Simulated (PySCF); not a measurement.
**Geometry relaxation, with input and output: SiHF3 (charge +1) (part 2 of 2)**

The same run, continued: SiHF3, charge +1, multiplicity 2; HF/6-31G*, UHF (PySCF 2.14.0). The atoms were displaced at random from an optimised geometry. The geometry is that of the parent species in another charge or spin state.

Geometry of the input (Å):
```
F  -0.4703  -0.0705  1.4874
Si 0.0474  -0.0246  0.0204
F  -0.6379  1.2821  -0.6286
F  -0.5086  -1.2743  -0.7496
H  1.4993  0.0409  -0.0784
```

The program's output, continued:
```
Geometry optimization cycle 9
Cartesian coordinates (Angstrom)
 Atom        New coordinates             dX        dY        dZ
   F  -0.380288  -0.087910   1.544558   -0.003102  0.000017  0.000418
  Si  -0.342878  -0.023347   0.026122   -0.003302 -0.000340  0.000519
   F  -0.559756   1.311095  -0.669071   -0.001547  0.000034  0.000483
   F  -0.453515  -1.308785  -0.777854   -0.001673 -0.000226  0.000299
   H   1.666302   0.062624  -0.072549    0.009624  0.000515 -0.001718
converged SCF energy = -587.553922518529  <S^2> = 0.7506017  2S+1 = 2.0006016
--------------- SecondOrderUHF_Scanner gradients ---------------
         x                y                z
0 F     0.0000470885     0.0000020345     0.0000229223
1 Si     0.0001405957    -0.0000220291    -0.0000762292
2 F    -0.0000597244     0.0000125509    -0.0000212987
3 F    -0.0000610285     0.0000104737    -0.0000070955
4 H    -0.0000669313    -0.0000030300     0.0000817012
----------------------------------------------
cycle 9: E = -587.553922519  dE = -6.3523e-06  norm(grad) = 0.000219173
Step    8 : Displace = 4.949e-03/9.779e-03 (rms/max) Trust = 3.000e-01 (=) Grad = 9.802e-05/1.614e-04 (rms/max) E (change) = -587.5539225185 (-6.352e-06) Quality = 1.210
Hessian Eigenvalues: 1.28261e-02 5.00000e-02 5.00000e-02 ... 5.24727e-01 5.67195e-01 6.02434e-01

Geometry optimization cycle 10
Cartesian coordinates (Angstrom)
 Atom        New coordinates             dX        dY        dZ
   F  -0.381873  -0.087945   1.544905   -0.001585 -0.000035  0.000348
  Si  -0.344057  -0.023418   0.026542   -0.001179 -0.000071  0.000420
   F  -0.559639   1.311140  -0.668698    0.000117  0.000045  0.000373
   F  -0.453387  -1.308862  -0.777526    0.000128 -0.000077  0.000328
   H   1.668821   0.062763  -0.074017    0.002519  0.000138 -0.001468
converged SCF energy = -587.55392321371  <S^2> = 0.75059239  2S+1 = 2.0005923
--------------- SecondOrderUHF_Scanner gradients ---------------
         x                y                z
0 F     0.0000372546     0.0000067391     0.0000124577
1 Si     0.0000183576    -0.0000143475    -0.0000569709
2 F    -0.0000311337    -0.0000050663    -0.0000033857
3 F    -0.0000352745     0.0000113234    -0.0000041623
4 H     0.0000107961     0.0000013513     0.0000520612
----------------------------------------------
cycle 10: E = -587.553923214  dE = -6.95181e-07  norm(grad) = 0.000102966
Step    9 : Displace = 1.612e-03/2.893e-03 (rms/max) Trust = 3.000e-01 (=) Grad = 4.605e-05/6.155e-05 (rms/max) E (change) = -587.5539232137 (-6.952e-07) Quality = 1.275
Hessian Eigenvalues: 1.32761e-02 5.00000e-02 5.00000e-02 ... 5.24927e-01 5.67138e-01 6.02284e-01

Geometry optimization cycle 11
Cartesian coordinates (Angstrom)
 Atom        New coordinates             dX        dY        dZ
   F  -0.383014  -0.088002   1.545219   -0.001141 -0.000057  0.000313
  Si  -0.344379  -0.023419   0.026906   -0.000322 -0.000001  0.000364
   F  -0.559181   1.311226  -0.668398    0.000458  0.000086  0.000300
   F  -0.452855  -1.308906  -0.777206    0.000532 -0.000044  0.000320
   H   1.669294   0.062778  -0.075314    0.000474  0.000015 -0.001297
converged SCF energy = -587.55392343214  <S^2> = 0.7505902  2S+1 = 2.0005901
--------------- SecondOrderUHF_Scanner gradients ---------------
         x                y                z
0 F     0.0000257780     0.0000036838     0.0000069981
1 Si    -0.0000263380    -0.0000108538    -0.0000307331
2 F    -0.0000108820    -0.0000001877    -0.0000019678
3 F    -0.0000132078     0.0000055601    -0.0000014098
4 H     0.0000246498     0.0000017975     0.0000271125
----------------------------------------------
cycle 11: E = -587.553923432  dE = -2.1843e-07  norm(grad) = 6.44878e-05
```

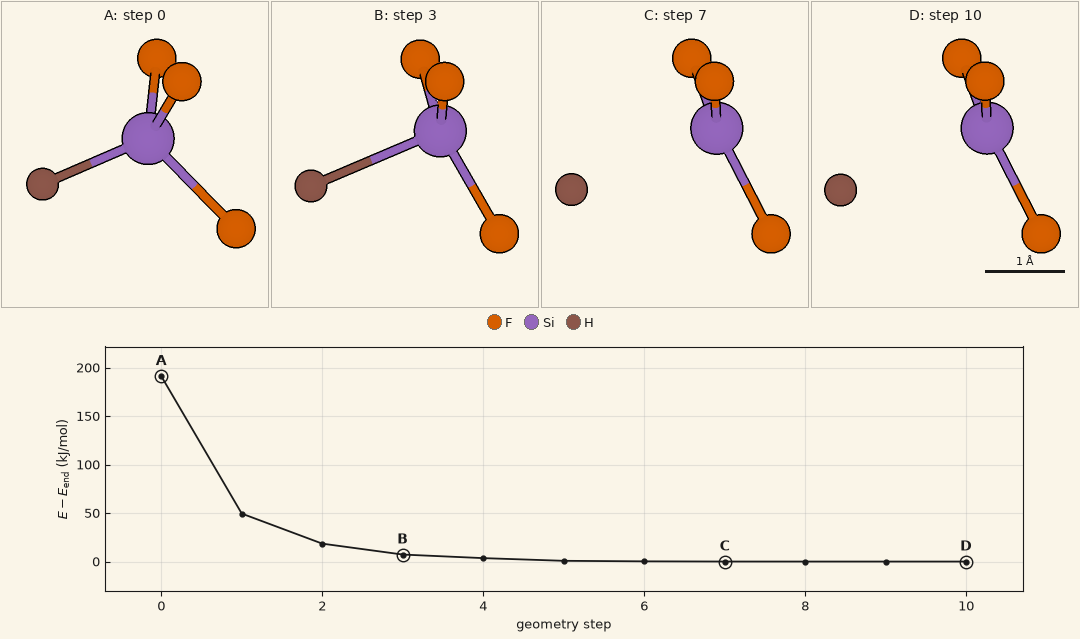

Figure 1. Frames of the relaxation (ball-and-stick view, seen at a tilt) above the curves, on which the letters mark them (steps are counted from 0).

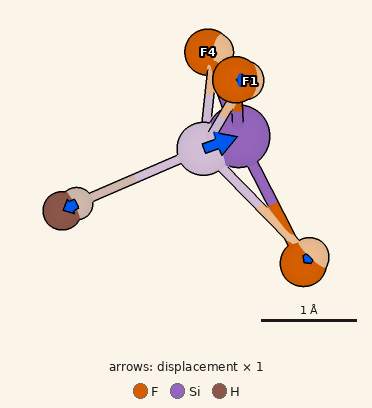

Figure 2. Start (faint) and end (solid) with the displacements as blue arrows, at true length (ball-and-stick view, seen at a tilt). The two geometries are laid on each other by the best rigid fit. The atom that moves furthest after the best rigid fit is Si2 (0.39 Å). Largest moves by element: Si 0.39 Å, H 0.17 Å, F 0.11 Å. Among the contacts that change: Si2–H5 1.457 → 2.018 Å, Si2–F3 1.612 → 1.520 Å, Si2–F4 1.570 → 1.520 Å, F1–Si2 1.556 → 1.520 Å. Bonds break: Si2–H5 (1.46 → 2.02 Å). Among the angles that change: F1–Si2–F3 105.2° → 119.4°, F3–Si2–F4 107.3° → 119.4°, F1–Si2–F4 108.7° → 119.4°. Over 10 geometry steps the energy falls by 191.2 kJ/mol. The largest force component goes from 11 to 0.0016 eV/Å. (Atoms are counted from 1 in the order of the input.)

```
Step   10 : Displace = 9.203e-04/1.337e-03 (rms/max) Trust = 3.000e-01 (=) Grad = 2.884e-05/4.190e-05 (rms/max) E (change) = -587.5539234321 (-2.184e-07) Quality = 1.407
Hessian Eigenvalues: 1.32761e-02 5.00000e-02 5.00000e-02 ... 5.24927e-01 5.67138e-01 6.02284e-01
Converged! =D

converged: True
F          -0.38301437       -0.08800163        1.54521878
Si         -0.34437875       -0.02341870        0.02690583
F          -0.55918083        1.31122636       -0.66839801
F          -0.45285521       -1.30890574       -0.77720637
H           1.66929416        0.06277771       -0.07531423

WARN: HOMO -0.299531000192294 >= LUMO -0.299531000192294

converged SCF energy = -587.55392343214  <S^2> = 0.75059022  2S+1 = 2.0005901
Final energy -587.5539234321399
frequencies (1/cm) [ 312.6  313.   355.3  364.7  365.   607.5  905.  1255.2 1255.2]
temperature 298.1500 [K]
pressure 101325.00 [Pa]
Rotational constants [GHz] 7.20969 7.20860 3.86151
Symmetry number 1
Zero-point energy (ZPE) 0.01306 [Eh]   34293.979 [J/mol]
                           tot       elec      trans        rot        vib
Entropy [J/mol/K]       302.145      5.763    164.312    104.122     27.949
Cv [J/mol/K]             65.964      0.000     12.472     12.472     41.021
Cp [J/mol/K]             74.279      0.000     20.786     12.472     41.021
Internal energy [J/mol]                      3718.434   3718.434  39782.025
Internal energy [Eh]   -587.53594  -587.55392
Enthalpy [J/mol]                             6197.391   3718.434  39782.025
Enthalpy [Eh]          -587.53499
Gibbs free energy [J/mol]                  -42792.186 -27325.404  31449.050
Gibbs free energy [Eh] -587.56931
```

Trajectory as extended XYZ (Å, eV, eV/Å), 11 frames, from step=0 to step=10:
```
5
Properties=species:S:1:pos:R:3:forces:R:3 step=0 energy=-15986.17492
F    -0.4703   -0.0705    1.4874    1.8273  -0.0723  -0.4632
Si    0.0474   -0.0246    0.0204  -10.9718   0.8241  -0.4034
F    -0.6379    1.2821   -0.6286    2.6572  -1.8730   0.7513
F    -0.5086   -1.2743   -0.7496    1.9855   0.8703   0.4533
H     1.4993    0.0409   -0.0784    4.5017   0.2509  -0.3381
5
Properties=species:S:1:pos:R:3:forces:R:3 step=1 energy=-15987.64386
F    -0.4164   -0.0797    1.5390    0.8631  -0.0264  -0.6291
Si   -0.1243   -0.0229    0.0270   -4.7368   0.4785  -0.2239
F    -0.5680    1.3080   -0.6551    1.1313  -1.2011   0.5565
F    -0.4529   -1.3032   -0.7725    0.8794   0.6590   0.4105
H     1.4914    0.0515   -0.0871    1.8629   0.0899  -0.1140
5
Properties=species:S:1:pos:R:3:forces:R:3 step=2 energy=-15987.96519
F    -0.3101   -0.0806    1.5457   -0.4337  -0.0515   0.2391
Si   -0.3379   -0.0220    0.0285    0.3313  -0.4807   0.3848
F    -0.4623    1.3104   -0.6638   -0.5604   0.8042  -0.4277
F    -0.3510   -1.3052   -0.7803   -0.4815  -0.3169  -0.1584
H     1.3911    0.0511   -0.0789    1.1443   0.0449  -0.0378
5
Properties=species:S:1:pos:R:3:forces:R:3 step=3 energy=-15988.08185
F    -0.3795   -0.0860    1.5390    0.1886  -0.0056   0.1465
Si   -0.2503   -0.0189    0.0253   -1.1040  -0.1424   0.1265
F    -0.5381    1.3047   -0.6610    0.1296   0.2602  -0.1492
F    -0.4292   -1.3016   -0.7714    0.1609  -0.1391  -0.1013
H     1.5269    0.0554   -0.0806    0.6250   0.0271  -0.0224
5
Properties=species:S:1:pos:R:3:forces:R:3 step=4 energy=-15988.12006
F    -0.3715   -0.0880    1.5425    0.0888   0.0087   0.0554
Si   -0.2782   -0.0199    0.0255   -0.6808   0.0371  -0.0218
F    -0.5388    1.3121   -0.6667    0.0937  -0.0444   0.0163
F    -0.4286   -1.3063   -0.7739    0.0768  -0.0222  -0.0334
H     1.5469    0.0558   -0.0762    0.4215   0.0207  -0.0164
5
Properties=species:S:1:pos:R:3:forces:R:3 step=5 energy=-15988.14880
F    -0.3644   -0.0880    1.5440   -0.0355   0.0069   0.0169
Si   -0.3215   -0.0212    0.0252   -0.0710  -0.0824   0.0387
F    -0.5420    1.3119   -0.6699   -0.0437   0.0764  -0.0343
F    -0.4342   -1.3078   -0.7779   -0.0330  -0.0099  -0.0095
H     1.5920    0.0588   -0.0703    0.1831   0.0090  -0.0117
5
Properties=species:S:1:pos:R:3:forces:R:3 step=6 energy=-15988.15450
F    -0.3697   -0.0882    1.5442   -0.0266   0.0061  -0.0013
Si   -0.3321   -0.0222    0.0253   -0.0227  -0.0099   0.0052
F    -0.5507    1.3122   -0.6705   -0.0184  -0.0030   0.0066
F    -0.4434   -1.3085   -0.7782   -0.0196   0.0020  -0.0009
H     1.6257    0.0604   -0.0695    0.0872   0.0048  -0.0096
5
Properties=species:S:1:pos:R:3:forces:R:3 step=7 energy=-15988.15655
F    -0.3772   -0.0879    1.5441   -0.0058   0.0013   0.0003
Si   -0.3396   -0.0230    0.0256   -0.0159  -0.0103   0.0100
F    -0.5582    1.3111   -0.6696   -0.0002   0.0099  -0.0031
F    -0.4518   -1.3086   -0.7782    0.0013  -0.0020  -0.0009
H     1.6567    0.0621   -0.0708    0.0206   0.0011  -0.0063
5
Properties=species:S:1:pos:R:3:forces:R:3 step=8 energy=-15988.15673
F    -0.3803   -0.0879    1.5446   -0.0024  -0.0001  -0.0012
Si   -0.3429   -0.0233    0.0261   -0.0072   0.0011   0.0039
F    -0.5598    1.3111   -0.6691    0.0031  -0.0006   0.0011
F    -0.4535   -1.3088   -0.7779    0.0031  -0.0005   0.0004
H     1.6663    0.0626   -0.0725    0.0034   0.0002  -0.0042
5
Properties=species:S:1:pos:R:3:forces:R:3 step=9 energy=-15988.15674
F    -0.3819   -0.0879    1.5449   -0.0019  -0.0003  -0.0006
Si   -0.3441   -0.0234    0.0265   -0.0009   0.0007   0.0029
F    -0.5596    1.3111   -0.6687    0.0016   0.0003   0.0002
F    -0.4534   -1.3089   -0.7775    0.0018  -0.0006   0.0002
H     1.6688    0.0628   -0.0740   -0.0006  -0.0001  -0.0027
5
Properties=species:S:1:pos:R:3:forces:R:3 step=10 energy=-15988.15675
F    -0.3830   -0.0880    1.5452   -0.0013  -0.0002  -0.0004
Si   -0.3444   -0.0234    0.0269    0.0014   0.0006   0.0016
F    -0.5592    1.3112   -0.6684    0.0006   0.0000   0.0001
F    -0.4529   -1.3089   -0.7772    0.0007  -0.0003   0.0001
H     1.6693    0.0628   -0.0753   -0.0013  -0.0001  -0.0014
```

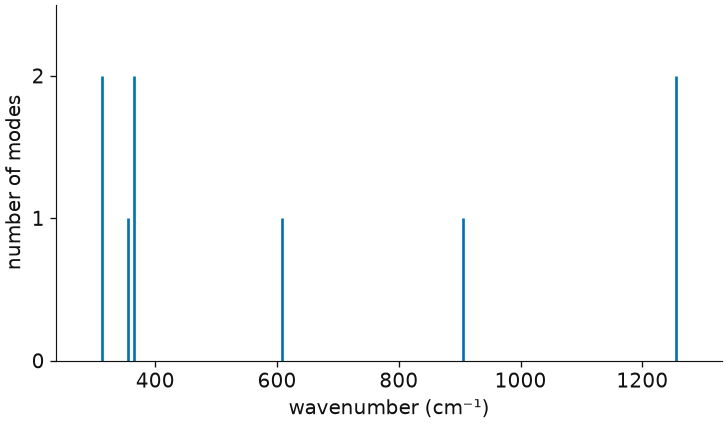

Figure 3. Harmonic vibrational wavenumbers from the force constants; neighbouring modes closer than 4 cm⁻¹ are counted in one stick. 9 modes from 313 to 1255 cm⁻¹, none imaginary.

Results in brief:

| quantity | value |
| --- | --- |
| outcome | converged |
| total energy | −587.553923 hartree |
| basis functions | 62 |
| ⟨S²⟩ | 0.751 |
| zero-point energy | 0.013062 hartree |
| wavenumbers, lowest and highest | 313 and 1255 cm⁻¹ |
| hardware | 1 thread of Arm Neoverse V1, 24 GiB of memory available, shared host |
| wall time | 57 s |
| peak memory | 0.16 GiB |

Remarks:

Also noted for this run: dipole of an ion depends on the origin.
